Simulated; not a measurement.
**MoSSe/MoSSe (bilayer of trigonal-prismatic sheets): converging the G0W0 gap**

Wanted: a G0W0 gap for MoSSe/MoSSe (bilayer of trigonal-prismatic sheets) that is converged in bands and cutoff, or an estimate of the limit.

Program: an electronic-structure code. Level of theory: G0W0 on PBE, plane waves, PAW; PAW set soft_1. Results are calculated unless marked as measured.

## (1) Starting point

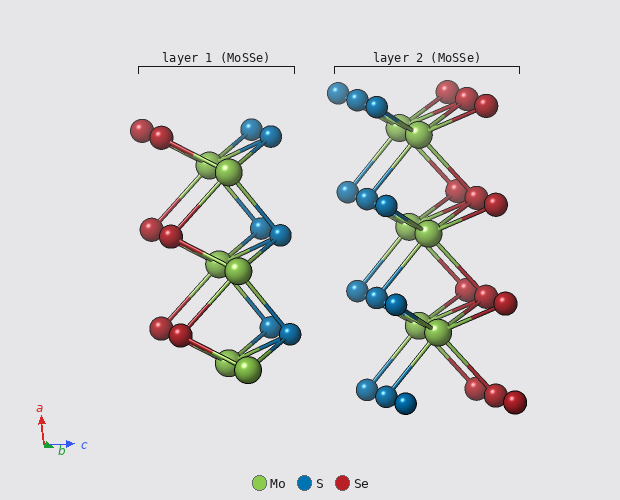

Start, viewed from the side, with the c axis across the page; molybdenum green, sulfur blue, selenium red. 3×2×1 cells are drawn. Bonds to atoms that aren't drawn are left out. Some periodic images of atoms are drawn too.

The cell holds 6 atoms: 2 Mo, 2 S and 2 Se. Its edges and angles: a = 3.217 Å, b = 3.217 Å, c = 41.900 Å, α = 90.0°, β = 90.0°, γ = 120.0°. Regions: layer 1 (MoSSe), 3 atoms (1 Mo, 1 S and 1 Se); layer 2 (MoSSe), 3 atoms (1 Mo, 1 S and 1 Se). Vacuum lies along c.

The structure was relaxed with PBE-D3(BJ). The runs that relaxed it are not among those shown. The Coulomb interaction is cut off across the vacuum.

## (2) 223 empty bands, screening to 41 eV

Now the one-shot GW correction: screening in the RPA, then the self-energy of the levels asked for. This step takes PAW set soft_1 files.

input.yaml

```yaml
crystal:
  lattice:
    - [3.216814335, 0.0, 0.0]
    - [-1.6084071675, 2.7858429333, 0.0]
    - [0.0, 0.0, 41.9]
  atoms:
    - { symbol: Mo, position: [0.3333333333, 0.6666666667, 0.4295012401] }
    - { symbol: S, position: [0.6666666667, 0.3333333333, 0.4660014567] }
    - { symbol: Se, position: [0.6666666667, 0.3333333333, 0.388706206] }
    - { symbol: Mo, position: [0.6666666667, 0.3333333333, 0.5705244243] }
    - { symbol: S, position: [0.0, 0.0, 0.5339944824] }
    - { symbol: Se, position: [0.0, 0.0, 0.611293794] }
  periodic: [true, true, false]
kpoints:
  mp_grid: { grid: [6, 6, 1] }
hamiltonian:
  xc: pbe
  pseudopotentials: { kind: paw, paw: { folder: soft_1 } }
scf:
  occupations: { method: fixed }
gw:
  n_empty_bands: 223
  ecut_chi: 41
  qp_bands: [v2, c2]
  qp_kpoints: band_edges
  screening: { model: contour_deformation }
```

The run is started by

```
dft run input.yaml --threads 4 --pin off --max-ram 17510MiB --backend cpu --events-out ev --progress --plain --runs-dir out
```

Numbers of over 12 decimals in the logs are rounded to 6 here.

Output:

```text
Engine: dft, x86_64-unknown-linux-gnu
Pseudopotentials: kind: paw
Pseudopotential: Mo, paw, valence charge 14, recommended cutoff 420 eV (normal), soft_1/Mo.paw
Pseudopotential: S, paw, valence charge 6, recommended cutoff 420 eV (normal), soft_1/S.paw
Pseudopotential: Se, paw, valence charge 16, recommended cutoff 420 eV (normal), soft_1/Se.paw
Functional definition: PBE
  parameter kappa = 0.804
  parameter beta = 0.066725
  exchange = pbe_x(kappa = kappa, mu = beta*pi^2/3)
  correlation = pbe_c(beta = beta)
Crystal: 6 atoms, lattice volume = 375.489 Å³
Basis set: ecut = 420 eV, 7461 PW (Γ)
Bands: 44, of which v1, the nominal top of the filled ones, is band 36 counted from 1 (35 counted from 0)
Symmetry: 6 space group operations
Space group: P3m1 (ITA 156), of the structure as read, at distance tolerance 7.2e-5 Å
k-points: 7 of 36 (time reversal used)
Non-local potential: Mo, projectors of the file, l = 0: 3, l = 1: 2, l = 2: 2, l = 3: 1
Non-local potential: S, projectors of the file, l = 0: 2, l = 1: 2, l = 2: 1
Non-local potential: Se, projectors of the file, l = 0: 2, l = 1: 2, l = 2: 3, l = 3: 1
PAW form: soft (Blöchl's): semilocal exchange-correlation on the pseudo side does not see the compensation charge
PAW one-centre angular grid: Mo, 590 points (default); XC on 64 Gauss nodes
PAW one-centre angular grid: S, 110 points (default); XC on 64 Gauss nodes
PAW one-centre angular grid: Se, 590 points (default); XC on 64 Gauss nodes
Initial density: superposition of atomic densities (neutral atoms: chi_scale 0, normalization atom)
Initial wavefunctions: pseudopotential atomic-orbital guess
Functional: x = pbe(κ = 0.804, μ = 0.219515), c = pbe(β = 0.066725)
SCF iter   1: F=—  HF=-22661.407584 eV  |F-HF|=—  |Δ(HF+E_count)|=         —  Δρ=4.31e-2  dr2=1.09e1  ethr=3.10e-3  ⟨swp⟩=7.0  Hψ=1484  notcnv=0  defer=37
preconditioner: auto → Resta (q_TF=auto, 2.072 Å⁻¹)  ε∞=2.7  [insulator: Δε(μ)=1.074 eV  Ē_g=8.710 eV  n_scr=26 (ndim 8)  ℏωp=11.5 eV  f_vac=0.686  ε∞_Penn≈2.7  vacuum switching on, ρ_ref=5.5e-3 e/Å³]
SCF iter   2: F=—  HF=-22660.139929 eV  |F-HF|=—  |Δ(HF+E_count)|=    1.27e0  Δρ=2.70e-2  dr2=8.75e0  ethr=3.10e-3  ⟨swp⟩=4.4  Hψ=848  notcnv=0  defer=36
SCF iter   3: F=—  HF=-22659.071027 eV  |F-HF|=—  |Δ(HF+E_count)|=    1.07e0  Δρ=1.17e-2  dr2=4.56e-1  ethr=3.10e-3  ⟨swp⟩=4.1  Hψ=632  notcnv=0  defer=38
SCF iter   4: F=—  HF=-22658.990733 eV  |F-HF|=—  |Δ(HF+E_count)|=   8.03e-2  Δρ=2.70e-3  dr2=1.10e-1  ethr=6.33e-4  ⟨swp⟩=3.1  Hψ=553  notcnv=0  defer=41
SCF iter   5: F=—  HF=-22658.993027 eV  |F-HF|=—  |Δ(HF+E_count)|=   2.29e-3  Δρ=1.78e-3  dr2=8.40e-2  ethr=1.53e-4  ⟨swp⟩=4.9  Hψ=564  notcnv=0  defer=42
SCF iter   6: F=—  HF=-22658.986832 eV  |F-HF|=—  |Δ(HF+E_count)|=   6.19e-3  Δρ=7.73e-4  dr2=1.09e-2  ethr=1.17e-4  ⟨swp⟩=2.4  Hψ=408  notcnv=0  defer=42
SCF iter   7: F=—  HF=-22658.986050 eV  |F-HF|=—  |Δ(HF+E_count)|=   7.82e-4  Δρ=2.76e-4  dr2=1.56e-3  ethr=1.52e-5  ⟨swp⟩=3.4  Hψ=493  notcnv=0  defer=42
SCF iter   8: F=—  HF=-22658.986150 eV  |F-HF|=—  |Δ(HF+E_count)|=   1.00e-4  Δρ=1.66e-4  dr2=4.43e-4  ethr=2.16e-6  ⟨swp⟩=3.7  Hψ=622  notcnv=0  defer=42
SCF iter   9: F=—  HF=-22658.986134 eV  |F-HF|=—  |Δ(HF+E_count)|=   1.61e-5  Δρ=7.86e-5  dr2=5.14e-5  ethr=6.16e-7  ⟨swp⟩=2.3  Hψ=414  notcnv=0  defer=42
SCF iter  10: F=—  HF=-22658.986144 eV  |F-HF|=—  |Δ(HF+E_count)|=   1.00e-5  Δρ=6.42e-5  dr2=1.26e-4  ethr=7.13e-8  ⟨swp⟩=4.0  Hψ=719  notcnv=0  defer=41
SCF iter  11: F=—  HF=-22658.986139 eV  |F-HF|=—  |Δ(HF+E_count)|=   4.66e-6  Δρ=5.12e-5  dr2=4.62e-5  ethr=7.13e-8  ⟨swp⟩=2.7  Hψ=403  notcnv=0  defer=38
SCF iter  12: F=—  HF=-22658.986133 eV  |F-HF|=—  |Δ(HF+E_count)|=   6.04e-6  Δρ=8.44e-6  dr2=4.43e-7  ethr=6.42e-8  ⟨swp⟩=2.9  Hψ=409  notcnv=0  defer=38
SCF iter  13: F=—  HF=-22658.986133 eV  |F-HF|=—  |Δ(HF+E_count)|=   8.37e-8  Δρ=9.46e-6  dr2=8.20e-7  ethr=1.39e-10  ⟨swp⟩=20.7  Hψ=1984  notcnv=0
SCF iter  14: F=-22658.986133 eV  HF=-22658.986133 eV  |F-HF|=3.97e-8  |Δ(HF+E_count)|=   6.18e-8  Δρ=3.10e-6  dr2=5.35e-8  ethr=1.39e-10  ⟨swp⟩=2.4  Hψ=973  notcnv=0
SCF 1 converged in 14 iterations: F = -22658.986133 eV  dr2 = 5.35e-8
  greatest PAW one-centre occupation: 1.000 electrons in one spin orbital (limit 2), on the Se atom at site 5 (counted from 0), in its partial waves of l = 2
NSCF: frozen V_eff on 7 k-points
G₀W₀ screening: q 1/7
[... further progress lines ...]
SCF converged after 14 iterations
Free energy (F): -22658.986133 eV
Harris-Foulkes:  -22658.986133 eV  (|F-HF|=3.97e-8)
Internal energy: -22658.986133 eV  (E = F + TS)
E sigma→0 (E₀):  -22658.986133 eV
Fermi energy:    -4.486387 eV
--- Per-component energies (eV) ---
  E_band       = -2166.766064
  E_kinetic    = 1279.734813
  E_local      = -335611.573016  (includes V_loc(G=0)·N_el)
  E_nonlocal   = -343.112186
  E_hartree    = 167005.012405
  E_xc         = -702.077446
  E_vxc        = -787.852653  (∫ρ·V_xc dr)
  E_paw        = -11900.408106  (= ΣΔE_a)
  E_vpaw       = -714.003436  (= ΣTr[D̂ρ^β])
  E_aug_tail   = -0.000640  (compensation charges beyond the density's cutoff)
  E_ewald      = 157613.438043
  E_smearing   = -0.000000  (= −TS)
  E_closure    = -0.000000  (closes the sum)
  Σ components = -22658.986133   (vs F -22658.986133, Δ=0.00e0)
--- Band table (eV; the first three rows and the last of 7) ---
  k-point 0: bands = [... 32 lower, -6.3441, -6.3441, -5.6485, -4.4864, -2.4629, -2.4629, -2.2997, -2.2997, ... 4 higher]
  k-point 1: bands = [... 32 lower, -6.4764, -6.3162, -5.7321, -5.2060, -3.1533, -3.0137, -2.6810, -2.6371, ... 4 higher]
  k-point 2: bands = [... 32 lower, -6.3379, -6.2745, -6.2308, -6.0479, -3.2677, -3.1214, -3.0108, -2.9830, ... 4 higher]
  k-point 6: bands = [... 32 lower, -7.4746, -7.2858, -5.2888, -5.1932, -3.6188, -3.5325, -2.5086, -2.4668, ... 4 higher]
--- G₀W₀: contour deformation, 7 samples at zero and on the imaginary axis and 1 off it, 36 q-points, 223 empty bands' worth ---
  eigenvalues of the whole cell's RPA ε∞ on this k-mesh (on a slab, of 1 + 4πα/V) = 1.2530, 5.6627, 5.6627; static W/v taken at q = 0 is 0.335266
  bands read: the sum over 259 bands ends inside a degenerate multiplet in 1 slot, whose members it reads at an even weight; the widest, k=0: bands 259 to 260 (counted from 1) at 1/2 each
  gw.qp_kpoints: band_edges: 6 of 7 stored k-points solved, in 1 pass; an edge of the gap read off the rows below is read off those points alone
    valence top: of the k-points left out ik 3 came nearest to being solved in a further pass, in band 36 (counted from 1, as in the quasiparticle table): it holds the edge there only if its correction is more favourable than any solved in that band by at least 1.306 eV; those differ by 0.165 eV
    conduction bottom: of the k-points left out ik 3 came nearest to being solved in a further pass, in band 37 (counted from 1, as in the quasiparticle table): it holds the edge there only if its correction is more favourable than any solved in that band by at least 0.548 eV; those differ by 0.218 eV
    ik  band        ε_KS         Σx   Σc(E_QP)       V_xc       Z   E_QP_lin       E_QP  E_QP is
     0    35     -5.6485   -18.6642     1.3273   -17.6519  0.7223    -5.3359    -5.3335  root
     0    36     -4.4864   -19.3299     1.1309   -18.6183  0.7360    -4.0696    -4.0670  root
     0    37     -2.4629   -13.8705    -3.6452   -18.4607  0.7294    -1.4868    -1.5180  root
     0    38     -2.4629   -13.8705    -3.6452   -18.4607  0.7294    -1.4868    -1.5180  root
     1    35     -5.7321   -19.1335     1.4422   -18.0425  0.7227    -5.3836    -5.3808  root
     1    36     -5.2060   -19.1064     1.4460   -18.0159  0.7326    -4.8528    -4.8505  root
     1    37     -3.1533   -13.3456    -3.4299   -17.6004  0.7362    -2.3048    -2.3283  root
     1    38     -3.0137   -13.5353    -3.5003   -17.9091  0.7371    -2.1145    -2.1402  root
     2    35     -6.2308   -19.2884     2.1163   -17.3870  0.7305    -6.0171    -6.0160  root
     2    36     -6.0479   -18.7934     1.7434   -17.3211  0.7230    -5.7786    -5.7768  root
     2    37     -3.2677   -14.1405    -3.6965   -18.7327  0.7279    -2.3449    -2.3720  root
     2    38     -3.1214   -15.3427    -3.6633   -20.0058  0.7229    -2.0860    -2.1216  root
     4    35     -5.9056   -19.3810     1.7455   -17.9557  0.7249    -5.5877    -5.5854  root
     4    36     -5.8029   -19.4043     1.7667   -17.9550  0.7251    -5.4878    -5.4856  root
     4    37     -3.6537   -13.4757    -3.2956   -17.5775  0.7386    -2.8265    -2.8474  root
     4    38     -3.3935   -13.8243    -3.4305   -18.1330  0.7362    -2.4916    -2.5153  root
     5    35     -5.6919   -18.9875     1.3437   -17.9884  0.7284    -5.3497    -5.3472  root
     5    36     -5.5750   -19.0753     1.3475   -18.0824  0.7289    -5.2228    -5.2204  root
     5    37     -3.2680   -15.0536    -3.5750   -19.5718  0.7251    -2.2946    -2.3248  root
     5    38     -3.0877   -15.3160    -3.6502   -19.9423  0.7219    -2.0765    -2.1115  root
     6    35     -5.2888   -19.1005     0.8705   -18.6618  0.7290    -4.8603    -4.8571  root
     6    36     -5.1932   -19.1241     0.8671   -18.6933  0.7294    -4.7601    -4.7569  root
     6    37     -3.6188   -16.0216    -3.4083   -20.4543  0.7252    -2.5635    -2.5945  root
     6    38     -3.5325   -16.0296    -3.4030   -20.4578  0.7251    -2.4761    -2.5073  root
```

Elapsed: 1.9 min, on 4 threads of Intel Xeon Platinum 8375C at 2.90GHz (Ice Lake), shared host; peak memory 2.6 GiB.

Reading the cycles: dr2 is the Hartree energy of the density residual (eV), the measure of convergence; HF is the Harris–Foulkes estimate of the energy, which meets the free energy F at convergence.

Numbers from this step:

| Item | Value |
| --- | --- |
| bands summed | 259 |
| plane waves in the screening matrix | 229 |
| q-points in the mesh | 36 |
| G0W0 gap on the mesh | 1.220 eV |
| k of the valence top | 0, 0, 0 |
| k of the conduction bottom | 0.1667, 0.1667, 0 |
| starting gap on the mesh | 0.8327 eV |
| Z at the valence top | 0.7360 |
| Z at the conduction bottom | 0.7386 |
| least direct G0W0 gap on the computed points | 2.162 eV |

The gap on the mesh goes from 0.83 eV to 1.22 eV, a correction of +0.39 eV. Between the two edge states, bare exchange in place of the xc potential would open the gap by 4.81 eV, and correlation takes back 4.43 eV.

## (3) 553 empty bands, screening to 75 eV

Bands and screening cutoff are moved together, since each hides the error of the other.

input.yaml, as its differences from that of step 2:

```diff
@@ -20,5 +20,6 @@
   occupations: { method: fixed }
+  convergence: { dr2_threshold: 1.0e-10 }
 gw:
-  n_empty_bands: 223
-  ecut_chi: 41
+  n_empty_bands: 553
+  ecut_chi: 75.0
   qp_bands: [v2, c2]
```

Output:

```text
[...]
Crystal: 6 atoms, lattice volume = 375.489 Å³
Basis set: ecut = 420 eV, 7461 PW (Γ)
Bands: 44, of which v1, the nominal top of the filled ones, is band 36 counted from 1 (35 counted from 0)
[... 1 set-up line as in the run before ...]
[...]
k-points: 7 of 36 (time reversal used)
[...]
SCF iter   1: F=—  HF=-22661.407584 eV  |F-HF|=—  |Δ(HF+E_count)|=         —  Δρ=4.31e-2  dr2=1.09e1  ethr=3.10e-3  ⟨swp⟩=7.0  Hψ=1484  notcnv=0  defer=37
[...]
SCF iter  18: F=-22658.986133 eV  HF=-22658.986133 eV  |F-HF|=2.91e-11  |Δ(HF+E_count)|=  5.82e-11  Δρ=6.17e-8  dr2=3.43e-11  ethr=1.00e-12  ⟨swp⟩=2.6  Hψ=949  notcnv=0
SCF 1 converged in 18 iterations: F = -22658.986133 eV  dr2 = 3.43e-11
[...]
NSCF: frozen V_eff on 7 k-points
G₀W₀ screening: q 1/7
[... further progress lines ...]
SCF converged after 18 iterations
Free energy (F): -22658.986133 eV
[...]
Internal energy: -22658.986133 eV  (E = F + TS)
E sigma→0 (E₀):  -22658.986133 eV
Fermi energy:    -4.486327 eV
[...]
--- Band table (eV; the first three rows and the last of 7) ---
  k-point 0: bands = [... 32 lower, -6.3440, -6.3440, -5.6485, -4.4863, -2.4629, -2.4629, -2.2996, -2.2996, ... 4 higher]
  k-point 1: bands = [... 32 lower, -6.4763, -6.3161, -5.7320, -5.2059, -3.1532, -3.0136, -2.6809, -2.6370, ... 4 higher]
  k-point 2: bands = [... 32 lower, -6.3378, -6.2744, -6.2307, -6.0478, -3.2676, -3.1213, -3.0107, -2.9829, ... 4 higher]
  k-point 6: bands = [... 32 lower, -7.4745, -7.2857, -5.2887, -5.1931, -3.6187, -3.5324, -2.5085, -2.4667, ... 4 higher]
[...]
0    35     -5.6485   -18.6642     1.0346   -17.6519  0.7157    -5.6261    -5.6261  root
     0    36     -4.4863   -19.3299     0.7745   -18.6183  0.7276    -4.4234    -4.4233  root
     0    37     -2.4629   -13.8705    -3.9789   -18.4607  0.7213    -1.8401    -1.8516  root
     0    38     -2.4629   -13.8705    -3.9789   -18.4607  0.7213    -1.8401    -1.8516  root
     1    35     -5.7320   -19.1335     1.1384   -18.0425  0.7156    -5.6847    -5.6846  root
     1    36     -5.2059   -19.1064     1.1169   -18.0159  0.7247    -5.1796    -5.1796  root
     1    37     -3.1532   -13.3456    -3.7328   -17.6004  0.7294    -2.6232    -2.6312  root
     1    38     -3.0136   -13.5353    -3.8079   -17.9091  0.7305    -2.4379    -2.4479  root
[...]
6    35     -5.2887   -19.1005     0.5482   -18.6618  0.7224    -5.1795    -5.1792  root
     6    36     -5.1931   -19.1241     0.5439   -18.6933  0.7225    -5.0802    -5.0800  root
     6    37     -3.6187   -16.0216    -3.7545   -20.4543  0.7172    -2.9275    -2.9406  root
     6    38     -3.5324   -16.0296    -3.7498   -20.4578  0.7171    -2.8409    -2.8540  root
```

Run time: 9.6 min. Hardware: 4 threads; peak memory 6.9 GiB.

This step gave:

```yaml
bands_summed: 589
plane_waves_in_the_screening_matrix: 539
q_points_in_the_mesh: 36
g0w0_gap_on_the_mesh: 1.286 eV
k_of_the_valence_top: 0, 0, 0
k_of_the_conduction_bottom: 0.1667, 0.1667, 0
starting_gap_on_the_mesh: 0.8328 eV
z_at_the_valence_top: 0.7276
z_at_the_conduction_bottom: 0.7320
least_direct_g0w0_gap_on_the_computed_points: 2.139 eV
```

Against the run with 6×6×1 mesh, 223 empty bands, screening to 41 eV, PAW set soft_1 files, the gap moves by +0.07 eV.

## (4) Side by side

Times are wall times on 4 threads of Intel Xeon Platinum 8375C at 2.90GHz (Ice Lake), shared host, good to a factor of about two.

| mesh | files | frequency | bands summed | cutoff (eV) | start (eV) | G0W0 (eV) | time | host memory (GiB) |
| --- | --- | --- | --- | --- | --- | --- | --- | --- |
| 6×6×1 | PAW set soft_1 | contour deformation | 259 | 41 | 0.833 | 1.220 | 1.9 min | 2.6 |
| 6×6×1 | PAW set soft_1 | contour deformation | 589 | 75 | 0.833 | 1.286 | 9.6 min | 6.9 |

How the two edges are built up, in eV (the quasiparticle level is the starting level plus Σx plus Σc less Vxc):

| run | edge | start | Σx | Σc | Vxc | Z | QP |
| --- | --- | --- | --- | --- | --- | --- | --- |
| 259 bands | valence top | -4.49 | -19.33 | 1.13 | -18.62 | 0.74 | -4.07 |
| 259 bands | conduction bottom | -3.65 | -13.48 | -3.30 | -17.58 | 0.74 | -2.85 |
| 589 bands | valence top | -4.49 | -19.33 | 0.77 | -18.62 | 0.73 | -4.42 |
| 589 bands | conduction bottom | -3.65 | -13.48 | -3.59 | -17.58 | 0.73 | -3.14 |

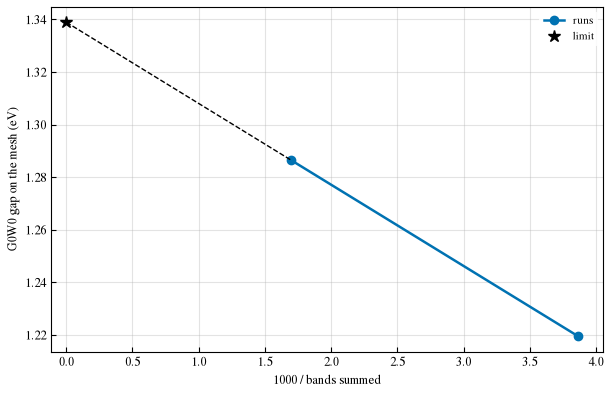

The gap against one over the number of bands; the dashed line carries the two highest rungs to the limit.

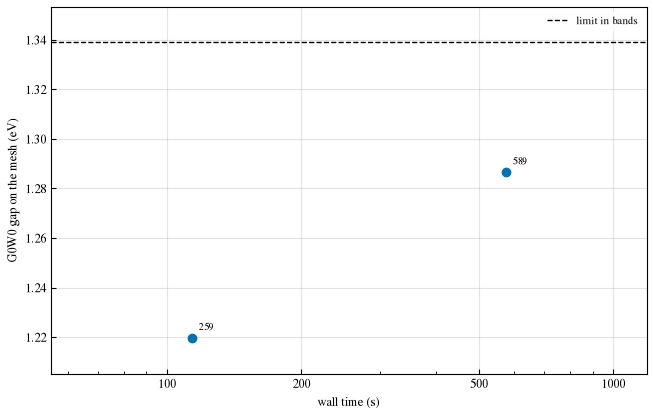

Result against wall time.

## (5) Outcome

```json
{"259 bands, 41 eV": "1.220 eV", "589 bands, 75 eV": "1.286 eV", "estimated limit in bands and cutoff": "1.34 eV", "mesh and start": "6×6×1, PBE"}
```

In words: A line in one over the bands through the two rungs gives 1.34 eV, +0.05 eV from the top rung; with two points alone it is an unchecked estimate. The rungs stand 0.12 eV (259 bands) and 0.05 eV (589 bands) from it. From 259 to 589 bands the gap moves by +0.07 eV while the time grows 5.0-fold. Σc changes by −0.36 eV at the valence top and −0.29 eV at the conduction bottom, so the levels themselves move more than the gap between them. The mesh in the plane is coarse for a sheet; gap and any exciton binding can still move on denser ones. The many-body steps are scalar-relativistic: spin-orbit coupling is not in them.

[Paths, hosts, dates, memory and timing lines, banners, echoed tables and standing remarks are left out of the program output.]

[Logs are printed without paths, hosts, clocks, repeated set-up lines and the standing remarks that a program may print on its own settings, such as how far it seeks lower states.]

[Runs of the session that timed out or met a known fault of the program may be left out.]

[Cells called generated may have been cut or substituted from an entry of the Crystallography Open Database or the Materials Project.]

[Hosts, paths, dates, database ids (printed as entryN), source tags and the programs' standing remarks are cut or masked in the printed files.]
